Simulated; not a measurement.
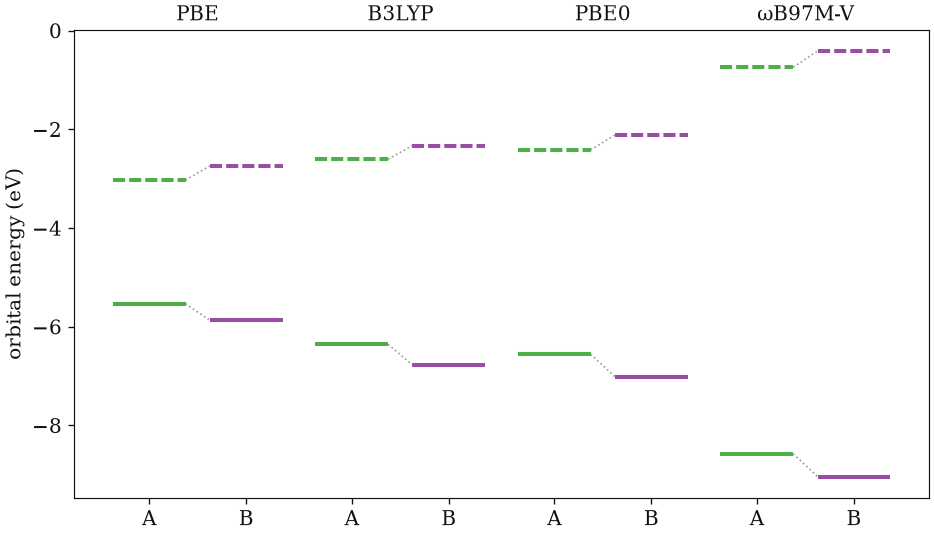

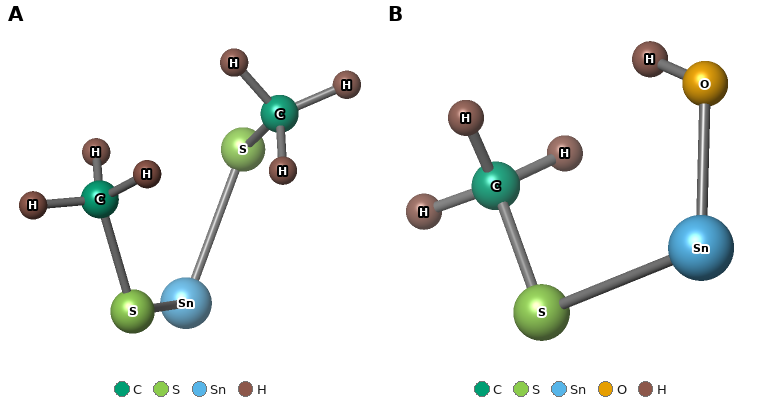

One change: A, C₂H₆S₂Sn (SMILES C[S][Sn][S]C), becomes B, CH₄OSSn (SMILES C[S][Sn][OH]). CH₃S (bound through S) on Sn is replaced by OH. HOMO (solid) and LUMO (dashed) computed in def2-TZVPP at PBE0-D4/def2-TZVP geometries, both minima by their frequencies, gas phase.

Question: What does the change do to HOMO and LUMO?

Answer: PBE: the HOMO falls by 0.34 eV, the LUMO rises by 0.29 eV, and the separation goes from 2.50 to 3.13 eV. B3LYP: the HOMO falls by 0.42 eV, the LUMO rises by 0.28 eV, and the separation goes from 3.75 to 4.45 eV. PBE0: the HOMO falls by 0.46 eV, the LUMO rises by 0.31 eV, and the separation goes from 4.14 to 4.90 eV. ωB97M-V: the HOMO falls by 0.46 eV, the LUMO rises by 0.33 eV, and the separation goes from 7.83 to 8.63 eV.

Question: Do the functionals agree on the effect?

Answer: They agree on the direction for both levels; the HOMO shift lies between −0.46 and −0.34 eV and the LUMO shift between 0.28 and 0.33 eV, while the separations themselves differ by up to 5.5 eV between functionals.

Caveats: core potentials past krypton; spin-orbit coupling is left out, and with Sn it can shift these values; one conformer of each flexible molecule.
